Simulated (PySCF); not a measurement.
# CH₃Cl₂FSi (SMILES F[SiH2]C(Cl)Cl): what the fields show

Input

```
{"job": {"kind": "nmr", "xc": "PBE0", "basis": "pcSseg-1"}, "charge": 0, "multiplicity": 1}
F      2.032518    -1.422501    -1.152537
Si     1.042765    -0.373886    -0.408616
C     -0.747964    -0.818715    -0.838169
Cl    -1.152542    -2.440657    -0.241901
Cl    -1.741135     0.455326    -0.067679
H      1.209343    -0.499292     1.058703
H      1.327546     0.987842    -0.929089
H     -0.976368    -0.798712    -1.911892
```

Command:

```sh
OMP_NUM_THREADS=1 python probes_run.py task.json out
```

Geometry: PBE0-D3(BJ)/def2-SVP.

Level of theory: PBE0/pcSseg-1, SCF density, gas phase, non-relativistic in PySCF.

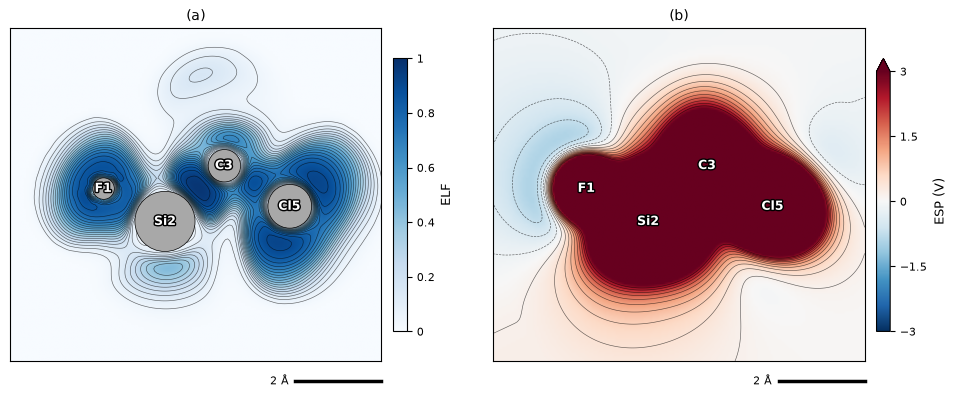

Figure 1. (a) electron localisation function; (b) electrostatic potential on the plane of atoms Si2, C3 and Cl5. Grey discs cover the atomic cores in the ELF map.

**Describe what can be read from this map.**

The section cuts through F, Si, C and Cl sites. Si–F (1.62 Å): the ELF peaks at about 0.80 in the valence shell of F, 0.6 Å from its nucleus, and is about 0.50 at the midpoint. C–Cl (1.79 Å): the ELF peaks at about 0.90 between the atoms, as expected for localised, covalent bonding. C–Si (1.89 Å): the ELF peaks at about 1 between the atoms (a covalent bond). The ELF also peaks beside Cl5 and F1, away from the bonds: lone-pair regions. In this plane, outside the dense part of the molecule, the potential is most negative (−0.9 V) near F1.

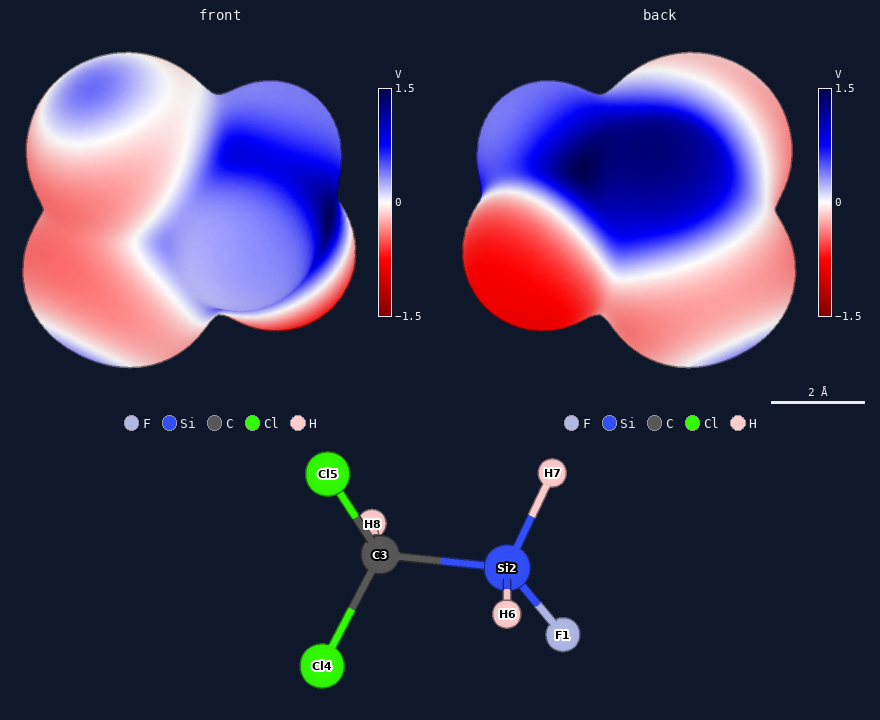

Figure 2. The electrostatic potential painted on the density surface at 0.001 e/bohr³, seen from the front and from behind; red is negative and blue positive. The bare structure is drawn below in the same view.

**Which sites attract a positive test charge, and which a negative one?**

A positive charge is drawn to the negative regions and a negative charge to the positive ones. The most negative region (about −0.8 V) lies over F1, the most positive (about +1.4 V) over Si2. Cl4 shows a σ-hole: about +0.4 V at the tip opposite its bond, against about −0.3 V on its flanks. Cl5 shows a σ-hole: about +0.4 V at the tip opposite its bond, against about −0.1 V on its flanks.

Run time: the PBE0/pcSseg-1 NMR shielding run behind this (8 atoms in its input) took 19 s on one thread of Arm Neoverse N1, with a peak memory of 0.62 GiB. The host was shared, so the time is rough.
